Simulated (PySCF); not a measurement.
C$_{5}$H$_{5}$ClO (SMILES C=CC(=C)C(=O)Cl)

Input file:

```
{"job": {"kind": "nmr", "xc": "PBE0", "basis": "pcSseg-1"}, "charge": 0, "multiplicity": 1}
C      2.004369     0.232138     0.084665
C      0.934782    -0.553150     0.074761
C     -0.472339    -0.157213    -0.016977
C     -1.425476    -1.100603    -0.013905
C     -0.799499     1.275845    -0.110869
O     -0.061533     2.205909    -0.124374
Cl    -2.545470     1.620491    -0.217172
H      2.992104    -0.191213     0.157344
H      1.943036     1.303330     0.022896
H      1.067220    -1.626453     0.140537
H     -2.472434    -0.866833    -0.078793
H     -1.163562    -2.142933     0.055860
```

Launched as:

```sh
OMP_NUM_THREADS=1 python probes_run.py task.json out
```

Geometry: GFN2-xTB.

Method: PBE0/pcSseg-1, SCF density, gas phase, non-relativistic (PySCF).

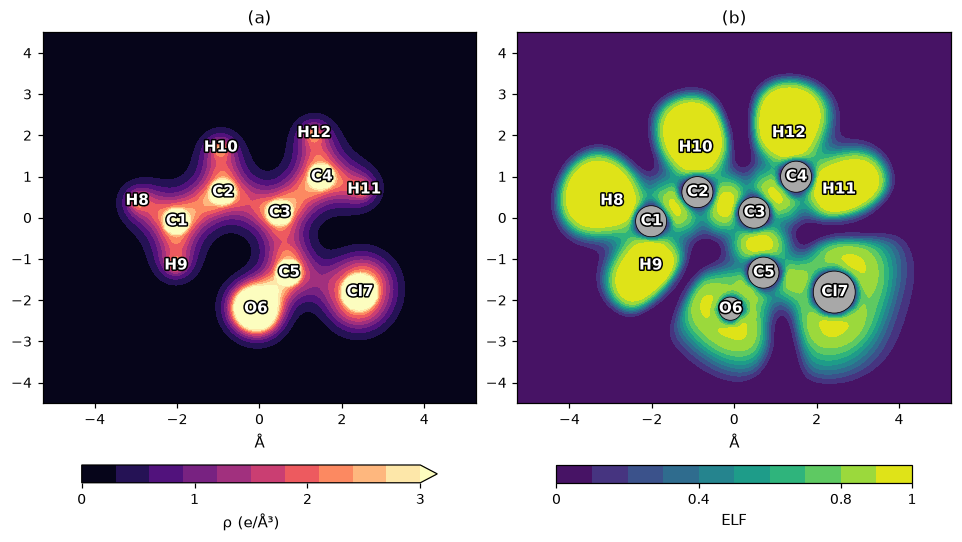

Figure 1. (a) total electron density; (b) electron localisation function on the molecular plane. Grey discs cover the atomic cores in the ELF map.

Describe what can be read from this map.

Answer. The section cuts through C, O, Cl and H sites.
C–O (1.19 Å): ρ at the midpoint is about 3.5 e/Å³; the ELF peaks at about 0.85 between the atoms: a short, multiple covalent bond.
C–C (1.33 Å): ρ at the midpoint is about 2.3 e/Å³; the ELF peaks at about 0.90 between the atoms (a short, multiple covalent bond).
C–Cl (1.78 Å): ρ is about 1.3 e/Å³ halfway; the ELF peaks at about 0.90 between the atoms; a shared electron pair.
C–H (1.07 Å): the density is about 2.1 e/Å³ at the midpoint; the ELF climbs to about 1 towards the hydrogen, as it does in any bond to H: an ordinary covalent bond to hydrogen.
C–C (1.46 Å): ρ at the midpoint is about 1.8 e/Å³; the ELF peaks at about 0.95 between the atoms, as expected for a covalent bond.
The ELF also peaks beside O6 and Cl7, away from the bonds: lone-pair regions.

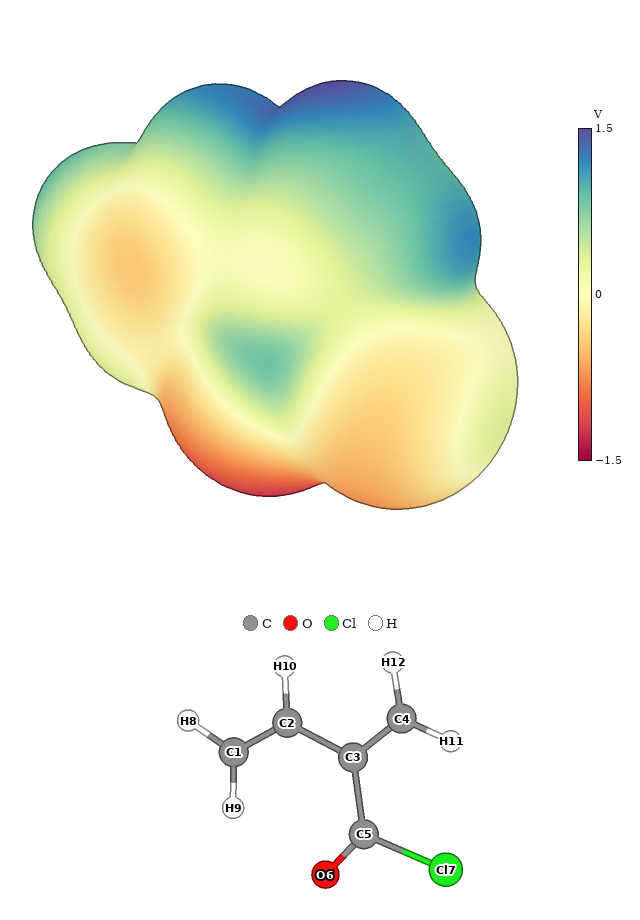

Figure 2. The molecular electrostatic potential painted on the density surface at 0.002 e/bohr³, seen at a tilt; red is negative and blue positive. The bare structure is drawn below in the same view.

Where is the surface potential most negative and most positive?

Answer. The most negative region (about −1.3 V, or −30 kcal/mol for a unit charge) lies over O6, the most positive (about +1.5 V, or +35 kcal/mol for a unit charge) over H12. Cl7 shows a σ-hole: about +0.3 V at the tip opposite its bond, against about −0.2 V on its flanks. O6 is a likely acceptor of a hydrogen bond.

How polar is the molecule by this calculation?

Answer. Its dipole moment is 3.21 D.

Time and hardware: the PBE0/pcSseg-1 NMR shielding run behind this (12 atoms in its input) needed 16 s of wall time on one thread of Arm Neoverse V2, with a peak memory of 0.71 GiB. The host was shared with other jobs.
